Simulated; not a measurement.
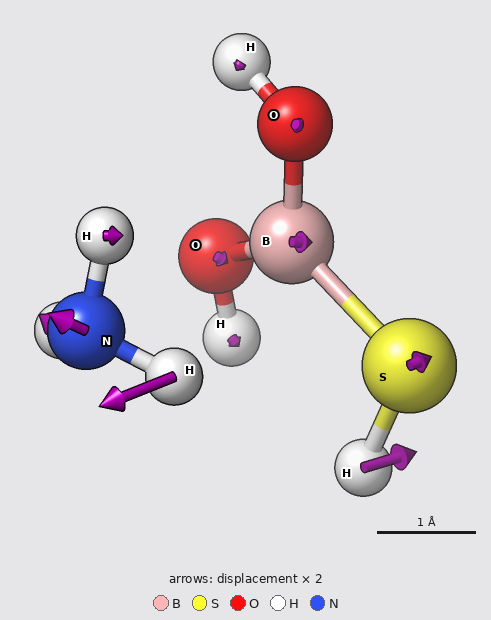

A relaxation of BNH$_{6}$SO$_{2}$. The starting structure is drawn; purple arrows show the displacements, magnified 2 times. The two geometries are superimposed by the best rigid fit.

Style: ball-and-stick. Shown from a free direction.

The run was meant to prepare an end point of a later path (reaction) calculation, from a guessed geometry; whether the relaxed structure still is that end point isn't judged here.

These are results of an electronic-structure code, RKS PBE-D4/6-31G*, not measurements.

Input file:
```yaml
crystal:
  periodic: [false, false, false]
  atoms:
    - { symbol: B, position_ang: [0.340833, -0.852813, 0.032921] }
    - { symbol: S, position_ang: [1.234776, -0.542112, -1.589124] }
    - { symbol: O, position_ang: [0.805126, -0.49068, 1.283056] }
    - { symbol: O, position_ang: [-0.782145, -1.63384, -0.069233] }
    - { symbol: H, position_ang: [-0.556704, 1.32267, -0.95016] }
    - { symbol: "N", position_ang: [-1.21137, 1.536057, -0.191867] }
    - { symbol: H, position_ang: [2.11028, 0.380834, -1.108209] }
    - { symbol: H, position_ang: [1.684294, -0.071863, 1.258487] }
    - { symbol: H, position_ang: [-1.092445, -1.861681, 0.830729] }
    - { symbol: H, position_ang: [-0.672667, 1.47167, 0.678262] }
    - { symbol: H, position_ang: [-1.859878, 0.741659, -0.174862] }
basis:
  gaussian: { orbitals: "6-31G*" }
hamiltonian:
  xc: pbe
  dispersion: d4
relax:
  f_tol: 0.03
  max_steps: 50
output:
  orbitals: {}
```

Launched with:
```bash
dft run input.yaml --threads 2 --pin off --max-ram 3072MiB --backend cpu --events-out ev --progress --plain --runs-dir out
```

### Which element moves most?

Hydrogen: up to 0.46 Å, against 0.25 Å for nitrogen.

### Describe the change and its energy.

The energy falls by 6.06 kJ/mol in 9 accepted moves (10 points after the start). The largest force component goes from 0.3 to 0.0098 eV/Å. The line search rejected the trial step at point 2 of the run, counted from 0. The atom that moves furthest after the best rigid fit is H5 (0.46 Å). By element the largest moves are H 0.46 Å, N 0.25 Å, S 0.15 Å, B 0.13 Å, O 0.08 Å. Near-neighbour distances that change, for instance: B1–S2 1.878 → 1.849 Å. The run took 13 s on 2 threads of Intel(R) Xeon(R) Platinum 8559C (Emerald Rapids), on a shared host, peak memory 0.17 GiB.

Limits of the set-up: the start holds two separate molecules, 2.5 Å apart at their closest, whose relative position is a soft coordinate.
